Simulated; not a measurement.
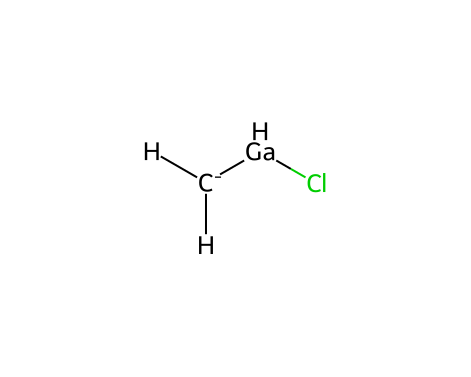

(Drawn from a calculation with the program.)

2D structure. The species has charge −1 and is a spin singlet.

Q: Give its SMILES.

A: [CH2-][GaH][Cl]

Q: Give the formula, hydrogens included.

A: CH3ClGa, charge -1.

Q: An optimisation with PBE0-D4/def2-TZVPD gave a structure of which point group?

A: Cs.

The PBE0-D4/def2-TZVPD relaxation behind this (6 atoms in its input) took 41 s (wall time) on 2 threads of Intel Xeon Platinum 8259CL. The host was shared with other jobs. The program was a development build.
